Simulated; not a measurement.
Ru₂B₃: geometry relaxation (part 1 of 2)

- system: Ru₂B₃ (5 atoms in the cell)
- method: DFT, PBE, plane waves, PAW, no spin polarisation

The structure was made by a generator, so it may or may not be a known phase.

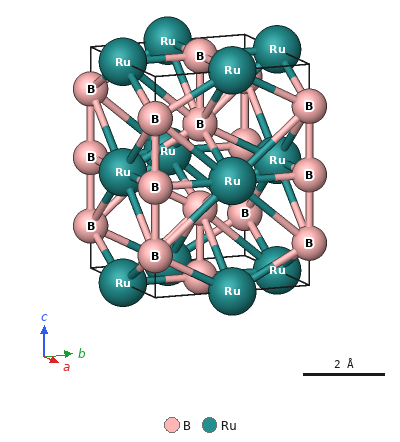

*The input geometry (ball-and-stick view of the cell 2 times as large as that of the calculation, set on its symmetry axes, seen slightly off an axis).*

**Results in brief**

```csv
quantity,value
outcome,converged
space group (tolerance 0.01 Å),I4/mmm (139)
electrons treated,41
free energy,−12223.4366 eV
Fermi energy,18.315 eV
gap on the k-point mesh,none (metallic)
pressure,0.00 GPa
final volume,47.76 Å³
largest force (length of the vector) at the end,under 0.001 eV/Å
final cell,"a = 4.045 Å, b = 4.045 Å, c = 4.045 Å, α = 118.55°, β = 118.55°, γ = 92.52°"
hardware,"1 thread of Intel Xeon (Granite Rapids), 96 GiB of memory available, shared host"
wall time,33 s
peak memory,0.5 GiB
```

**Remarks**

Settings chosen away from the usual ones: scf.lower_state_search set to off.

**Input**
```yaml
crystal:
  lattice:
    - [-2.0688802721, 2.0688802721, 2.7879909387]
    - [2.0688802721, -2.0688802721, 2.7879909387]
    - [2.0688802721, 2.0688802721, -2.7879909387]
  atoms:
    - { symbol: B, position: [0.1903920877, 0.1903920877, 0.0] }
    - { symbol: B, position: [0.8096079123, 0.8096079123, 0.0] }
    - { symbol: B, position: [0.5, 0.5, 0.0] }
    - { symbol: Ru, position: [0.5, 0.0, 0.5] }
    - { symbol: Ru, position: [0.0, 0.5, 0.5] }
basis:
  ecutwfc: 420
kpoints:
  mp_grid: { grid: [12, 12, 12] }
hamiltonian:
  xc: pbe
scf:
  occupations: { method: gaussian, width: 0.1 }
  lower_state_search: "off"
output:
  forces: true
  eigenvalues: true
  stress: true
relax:
  adjacent_minimum: "off"
  f_tol: 0.01
  max_steps: 80
  cell: { stress_tol: 0.05 }
```

Command:
```bash
dft run input.yaml --threads 1 --pin off --max-ram 2560MiB --backend cpu --events-out ev --progress --plain --runs-dir out
```

**The program's output**
```
Engine: dft, x86_64-unknown-linux-gnu
Pseudopotentials: kind: paw
Pseudopotential: B, paw, valence charge 3, recommended cutoff 420 eV (normal), B.paw
Pseudopotential: Ru, paw, valence charge 16, recommended cutoff 420 eV (normal), Ru.paw
Functional definition: PBE
  parameter kappa = 0.804
  parameter beta = 0.06672455060314922
  exchange = pbe_x(kappa = kappa, mu = beta*pi^2/3)
  correlation = pbe_c(beta = beta)
Crystal: 5 atoms, lattice volume = 47.733 Å³
Basis set: ecut = 420 eV, 925 PW (Γ), exchange–correlation on 60×60×60 points (8 copies of the dense FFT grid, shifted against one another)
Bands: 26, of which v1, the nominal top of the filled ones, is band 21 counted from 1 (20 counted from 0)
Symmetry: 16 space group operations
Space group: I4/mmm (ITA 139), of the structure as read, at distance tolerance 3.6e-5 Å
k-points: 163 of 1728
Non-local potential: B, projectors of the file, l = 0: 2, l = 1: 2, l = 2: 1
Non-local potential: Ru, projectors of the file, l = 0: 3, l = 1: 2, l = 2: 2, l = 3: 1
PAW form: soft (Blöchl's): semilocal exchange-correlation on the pseudo side does not see the compensation charge
PAW one-centre angular grid: B, 110 points (default); XC on 64 Gauss nodes
PAW one-centre angular grid: Ru, 590 points (default); XC on 64 Gauss nodes
Initial density: superposition of atomic densities (neutral atoms: chi_scale 0, normalization atom), corrected by the library's trained network
Initial wavefunctions: pseudopotential atomic-orbital guess
Functional: x = pbe(κ = 0.804, μ = 0.2195149727645171), c = pbe(β = 0.06672455060314922)
SCF iter   1: F=—  HF=-12223.439773 eV  |F-HF|=—  |Δ(HF+E_count)|=         —  Δρ=8.57e-3  dr2=2.33e-2  ethr=1.77e-3  ⟨swp⟩=5.2  Hψ=17293  notcnv=0
preconditioner: auto → Kerker (q_TF=auto, 2.660 Å⁻¹)  [metal: Δε(μ)=0.013 eV  Ē_g=7.267 eV  σ=0.100 eV  W_gap=0.07  n_scr=14 (ndim 8)  ℏωp=26.9 eV  f_vac=0.000  D(μ)=2.14/eV (n_scr^D=14)]
SCF iter   2: F=—  HF=-12223.436984 eV  |F-HF|=—  |Δ(HF+E_count)|=   2.79e-3  Δρ=4.14e-3  dr2=6.30e-3  ethr=5.69e-5  ⟨swp⟩=1.9  Hψ=7202  notcnv=0
SCF iter   3: F=—  HF=-12223.435825 eV  |F-HF|=—  |Δ(HF+E_count)|=   1.16e-3  Δρ=5.49e-4  dr2=1.55e-4  ethr=1.54e-5  ⟨swp⟩=2.1  Hψ=5717  notcnv=0
SCF iter   4: F=—  HF=-12223.435790 eV  |F-HF|=—  |Δ(HF+E_count)|=   3.55e-5  Δρ=1.10e-4  dr2=3.16e-6  ethr=3.77e-7  ⟨swp⟩=2.0  Hψ=6492  notcnv=0
SCF iter   5: F=—  HF=-12223.435790 eV  |F-HF|=—  |Δ(HF+E_count)|=   6.58e-8  Δρ=2.83e-5  dr2=3.62e-7  ethr=7.71e-9  ⟨swp⟩=2.1  Hψ=6605  notcnv=0
SCF iter   6: F=-12223.435790 eV  HF=-12223.435790 eV  |F-HF|=3.49e-9  |Δ(HF+E_count)|=   5.68e-8  Δρ=6.53e-6  dr2=1.36e-8  ethr=2.44e-10  ⟨swp⟩=6.7  Hψ=16417  notcnv=0
SCF 1 converged in 6 iterations: F = -12223.435790 eV  dr2 = 1.36e-8
  greatest PAW one-centre occupation: 0.998 electrons in one spin orbital (limit 2), on the Ru atom at site 4 (counted from 0), in its partial waves of l = 0
relax step   1: F+E_penalty+E_count = -12223.43578989 eV  Δ(F+E_penalty+E_count) = +0.000e0 eV  max|allowed force component| = 4.995e-2 eV/Å  Δτ_max = 0.0000 Å  P = +0.065 GPa  Ω = 47.733 Å³  (6 SCF iters, dr2 threshold 1.00e-7 eV, accepted)
Crystal: 5 atoms, lattice volume = 47.754 Å³
Initial density: handed on by an earlier stage of this run
Initial wavefunctions: those handed on with the density
iter 1 solved again at ethr=1.83e-7 eV; its pass at ethr=3.10e-3 eV (dr2=7.48e-5 eV) is discarded
SCF iter   1: F=—  HF=-12223.436055 eV  |F-HF|=—  |Δ(HF+E_count)|=         —  Δρ=3.43e-4  dr2=7.96e-5  ethr=1.83e-7  ⟨swp⟩=2.0  Hψ=19898  notcnv=0
preconditioner: auto → Kerker (q_TF=auto, 2.660 Å⁻¹)  [metal: Δε(μ)=0.011 eV  Ē_g=7.257 eV  σ=0.100 eV  W_gap=0.06  n_scr=14 (ndim 8)  ℏωp=26.9 eV  f_vac=0.000  D(μ)=2.13/eV (n_scr^D=14)]
SCF iter   2: F=—  HF=-12223.436039 eV  |F-HF|=—  |Δ(HF+E_count)|=   1.54e-5  Δρ=1.81e-4  dr2=2.35e-5  ethr=1.83e-7  ⟨swp⟩=1.3  Hψ=4885  notcnv=0
SCF iter   3: F=—  HF=-12223.436032 eV  |F-HF|=—  |Δ(HF+E_count)|=   7.50e-6  Δρ=2.98e-5  dr2=6.39e-7  ethr=5.73e-8  ⟨swp⟩=2.2  Hψ=6393  notcnv=0
iter 4 did not close the SCF: its close was put off for the readings that it lacked (scf_convergence_deferred on its scf_iter line)
SCF iter   4: F=-12223.436031 eV  HF=-12223.436031 eV  |F-HF|=1.43e-8  |Δ(HF+E_count)|=   2.17e-7  Δρ=6.76e-6  dr2=1.98e-8  ethr=1.56e-9  ⟨swp⟩=2.0  Hψ=6800  notcnv=0
iter 5 did not close the SCF: its close was put off for the readings that it lacked (scf_convergence_deferred on its scf_iter line)
SCF iter   5: F=-12223.436031 eV  HF=-12223.436031 eV  |F-HF|=6.06e-10  |Δ(HF+E_count)|=   4.73e-9  Δρ=1.77e-6  dr2=1.27e-9  ethr=4.83e-11  ⟨swp⟩=2.0  Hψ=6198  notcnv=0
SCF iter   6: F=-12223.436031 eV  HF=-12223.436031 eV  |F-HF|=9.82e-11  |Δ(HF+E_count)|=  1.13e-10  Δρ=5.74e-7  dr2=1.48e-10  ethr=3.09e-12  ⟨swp⟩=1.8  Hψ=11541  notcnv=0
SCF 2 converged in 6 iterations: F = -12223.436031 eV  dr2 = 1.48e-10
relax step   2: F+E_penalty+E_count = -12223.43603149 eV  Δ(F+E_penalty+E_count) = -2.416e-4 eV  max|allowed force component| = 5.067e-2 eV/Å  Δτ_max = 0.0020 Å  P = -0.029 GPa  Ω = 47.754 Å³  energy of the carried Pulay correction = -2.559e-5 eV  (6 SCF iters, dr2 threshold 3.29e-7 eV, accepted)
Crystal: 5 atoms, lattice volume = 47.741 Å³
iter 1 solved again at ethr=6.18e-6 eV; its pass at ethr=3.10e-3 eV (dr2=2.53e-3 eV) is discarded
SCF iter   1: F=—  HF=-12223.437368 eV  |F-HF|=—  |Δ(HF+E_count)|=         —  Δρ=1.75e-3  dr2=2.53e-3  ethr=6.18e-6  ⟨swp⟩=2.7  Hψ=19689  notcnv=0
preconditioner: auto → Kerker (q_TF=auto, 2.660 Å⁻¹)  [metal: Δε(μ)=0.005 eV  Ē_g=7.258 eV  σ=0.100 eV  W_gap=0.03  n_scr=14 (ndim 8)  ℏωp=26.9 eV  f_vac=0.000  D(μ)=2.15/eV (n_scr^D=14)]
SCF iter   2: F=—  HF=-12223.436901 eV  |F-HF|=—  |Δ(HF+E_count)|=   4.66e-4  Δρ=9.71e-4  dr2=8.06e-4  ethr=6.18e-6  ⟨swp⟩=1.1  Hψ=4248  notcnv=0
SCF iter   3: F=—  HF=-12223.436642 eV  |F-HF|=—  |Δ(HF+E_count)|=   2.60e-4  Δρ=1.41e-4  dr2=1.79e-5  ethr=1.97e-6  ⟨swp⟩=2.0  Hψ=5817  notcnv=0
SCF iter   4: F=—  HF=-12223.436635 eV  |F-HF|=—  |Δ(HF+E_count)|=   6.57e-6  Δρ=3.45e-5  dr2=4.01e-7  ethr=4.36e-8  ⟨swp⟩=2.0  Hψ=5956  notcnv=0
iter 5 did not close the SCF: its close was put off for the readings that it lacked (scf_convergence_deferred on its scf_iter line)
SCF iter   5: F=-12223.436635 eV  HF=-12223.436635 eV  |F-HF|=1.13e-8  |Δ(HF+E_count)|=   6.48e-8  Δρ=6.85e-6  dr2=2.05e-8  ethr=9.79e-10  ⟨swp⟩=2.0  Hψ=6458  notcnv=0
SCF iter   6: F=-12223.436635 eV  HF=-12223.436635 eV  |F-HF|=3.09e-11  |Δ(HF+E_count)|=   4.35e-9  Δρ=6.91e-7  dr2=1.57e-10  ethr=5.01e-11  ⟨swp⟩=2.5  Hψ=13851  notcnv=0
the search or the solves at the SCF's close seem to have found levels that the self-consistency loop had missed (the run counts 1). By its estimate they hold under 1e-12 electrons; where the run keeps them, the occupations were computed again with them
SCF 3 converged in 6 iterations: F = -12223.436635 eV  dr2 = 1.57e-10
relax step   3: F+E_penalty+E_count = -12223.43663496 eV  Δ(F+E_penalty+E_count) = -6.035e-4 eV  max|allowed force component| = 6.637e-3 eV/Å  Δτ_max = 0.0107 Å  P = +0.119 GPa  Ω = 47.741 Å³  energy of the carried Pulay correction = -9.861e-6 eV  (6 SCF iters, dr2 threshold 1.60e-7 eV, accepted)
Crystal: 5 atoms, lattice volume = 47.782 Å³
iter 1 solved again at ethr=9.12e-8 eV; its pass at ethr=3.10e-3 eV (dr2=3.74e-5 eV) is discarded
SCF iter   1: F=—  HF=-12223.436597 eV  |F-HF|=—  |Δ(HF+E_count)|=         —  Δρ=2.31e-4  dr2=3.71e-5  ethr=9.12e-8  ⟨swp⟩=2.6  Hψ=19950  notcnv=0
preconditioner: auto → Kerker (q_TF=auto, 2.660 Å⁻¹)  [metal: Δε(μ)=0.026 eV  Ē_g=7.250 eV  σ=0.100 eV  W_gap=0.14  n_scr=14 (ndim 8)  ℏωp=26.9 eV  f_vac=0.000  D(μ)=2.15/eV (n_scr^D=14)]
SCF iter   2: F=—  HF=-12223.436591 eV  |F-HF|=—  |Δ(HF+E_count)|=   5.64e-6  Δρ=1.21e-4  dr2=1.02e-5  ethr=9.04e-8  ⟨swp⟩=1.0  Hψ=4238  notcnv=0
SCF iter   3: F=—  HF=-12223.436589 eV  |F-HF|=—  |Δ(HF+E_count)|=   2.55e-6  Δρ=1.63e-5  dr2=1.77e-7  ethr=2.49e-8  ⟨swp⟩=2.1  Hψ=5546  notcnv=0
iter 4 did not close the SCF: its close was put off for the readings that it lacked (scf_convergence_deferred on its scf_iter line)
SCF iter   4: F=-12223.436589 eV  HF=-12223.436589 eV  |F-HF|=1.89e-9  |Δ(HF+E_count)|=   6.03e-8  Δρ=3.09e-6  dr2=4.14e-9  ethr=4.33e-10  ⟨swp⟩=2.0  Hψ=5918  notcnv=0
iter 5 did not close the SCF: its close was put off for the readings that it lacked (scf_convergence_deferred on its scf_iter line)
SCF iter   5: F=-12223.436589 eV  HF=-12223.436589 eV  |F-HF|=3.46e-11  |Δ(HF+E_count)|=   1.16e-9  Δρ=4.13e-7  dr2=8.44e-11  ethr=1.01e-11  ⟨swp⟩=2.0  Hψ=6106  notcnv=0
SCF iter   6: F=-12223.436589 eV  HF=-12223.436589 eV  |F-HF|=7.28e-12  |Δ(HF+E_count)|=  1.09e-11  Δρ=1.10e-7  dr2=6.72e-12  ethr=1.00e-12  ⟨swp⟩=1.8  Hψ=9710  notcnv=0
SCF 4 converged in 6 iterations: F = -12223.436589 eV  dr2 = 6.72e-12
relax step   4: F+E_penalty+E_count = -12223.43658881 eV  Δ(F+E_penalty+E_count) = +4.615e-5 eV  max|allowed force component| = 2.469e-3 eV/Å  Δτ_max = 0.0012 Å  P = -0.120 GPa  Ω = 47.782 Å³  energy of the carried Pulay correction = -6.100e-5 eV  (6 SCF iters, dr2 threshold 6.17e-8 eV, accepted)
Crystal: 5 atoms, lattice volume = 47.762 Å³
iter 1 solved again at ethr=2.14e-8 eV; its pass at ethr=3.10e-3 eV (dr2=8.79e-6 eV) is discarded
SCF iter   1: F=—  HF=-12223.436625 eV  |F-HF|=—  |Δ(HF+E_count)|=         —  Δρ=1.07e-4  dr2=8.57e-6  ethr=2.14e-8  ⟨swp⟩=2.6  Hψ=19985  notcnv=0
preconditioner: auto → Kerker (q_TF=auto, 2.660 Å⁻¹)  [metal: Δε(μ)=0.027 eV  Ē_g=7.253 eV  σ=0.100 eV  W_gap=0.15  n_scr=14 (ndim 8)  ℏωp=26.9 eV  f_vac=0.000  D(μ)=2.15/eV (n_scr^D=14)]
SCF iter   2: F=—  HF=-12223.436624 eV  |F-HF|=—  |Δ(HF+E_count)|=   9.12e-7  Δρ=5.27e-5  dr2=2.13e-6  ethr=2.09e-8  ⟨swp⟩=1.0  Hψ=4238  notcnv=0
SCF iter   3: F=—  HF=-12223.436623 eV  |F-HF|=—  |Δ(HF+E_count)|=   4.51e-7  Δρ=8.82e-6  dr2=5.86e-8  ethr=5.19e-9  ⟨swp⟩=2.1  Hψ=5149  notcnv=0
iter 4 did not close the SCF: its close was put off for the readings that it lacked (scf_convergence_deferred on its scf_iter line)
SCF iter   4: F=-12223.436623 eV  HF=-12223.436623 eV  |F-HF|=4.17e-10  |Δ(HF+E_count)|=   1.87e-8  Δρ=1.48e-6  dr2=9.57e-10  ethr=1.43e-10  ⟨swp⟩=2.1  Hψ=5625  notcnv=0
iter 5 did not close the SCF: its close was put off for the readings that it lacked (scf_convergence_deferred on its scf_iter line)
SCF iter   5: F=-12223.436623 eV  HF=-12223.436623 eV  |F-HF|=3.64e-12  |Δ(HF+E_count)|=  1.91e-10  Δρ=2.56e-7  dr2=2.06e-11  ethr=2.33e-12  ⟨swp⟩=2.0  Hψ=6697  notcnv=0
SCF iter   6: F=-12223.436623 eV  HF=-12223.436623 eV  |F-HF|=0.00e0  |Δ(HF+E_count)|=    0.00e0  Δρ=5.66e-8  dr2=1.82e-12  ethr=1.00e-12  ⟨swp⟩=1.6  Hψ=9342  notcnv=0
SCF 5 converged in 6 iterations: F = -12223.436623 eV  dr2 = 1.82e-12
relax step   5: F+E_penalty+E_count = -12223.43662332 eV  Δ(F+E_penalty+E_count) = -3.451e-5 eV  max|allowed force component| = 1.661e-4 eV/Å  Δτ_max = 0.0002 Å  P = +0.002 GPa  Ω = 47.762 Å³  energy of the carried Pulay correction = -3.529e-5 eV  (6 SCF iters, dr2 threshold 5.32e-8 eV, accepted)
Initial wavefunctions: pseudopotential atomic-orbital guess (no wavefunctions were taken with the density)
iter 1 solved again at ethr=4.93e-8 eV; its pass at ethr=3.10e-3 eV (dr2=2.02e-5 eV) is discarded
```
